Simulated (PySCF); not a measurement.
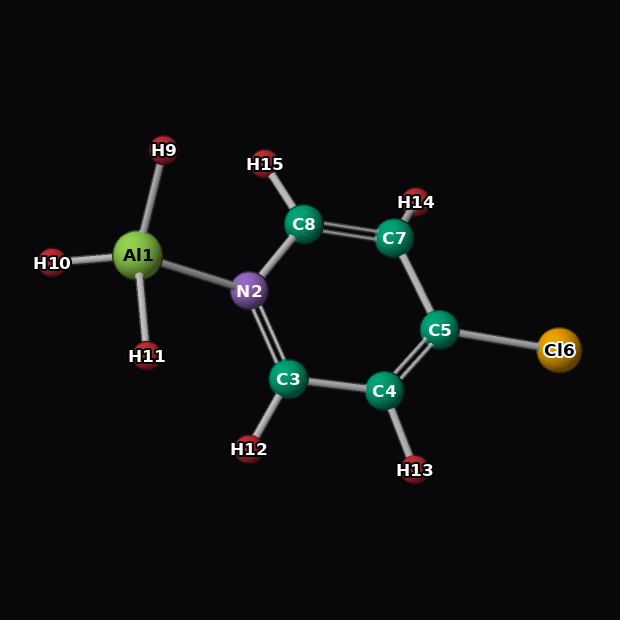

The questions are on isotropic NMR shieldings of the C atoms. Geometry: a frame of a GFN2-xTB molecular-dynamics simulation, not a minimum. Properties computed with GIAO PBE0/pcSseg-1 NMR shielding, non-relativistic, gas phase (PySCF 2.14.0).

### Which C atom is the most shielded (lowest chemical shift)?

C4 (50.8 ppm).

### Which C atom is the least shielded (highest chemical shift)?

C5 (9.7 ppm).

### How wide is the range of C shifts?

41.1 ppm.

Give the isotropic NMR shieldings of the C atoms atom by atom.

```tsv
atom	σ (ppm)
C3	18.1
C4	50.8
C5	9.7
C7	40.3
C8	25.4
```

The PBE0/pcSseg-1 NMR shielding run behind this (15 atoms in its input) needed 68 s of wall time on one thread (processor not recorded).
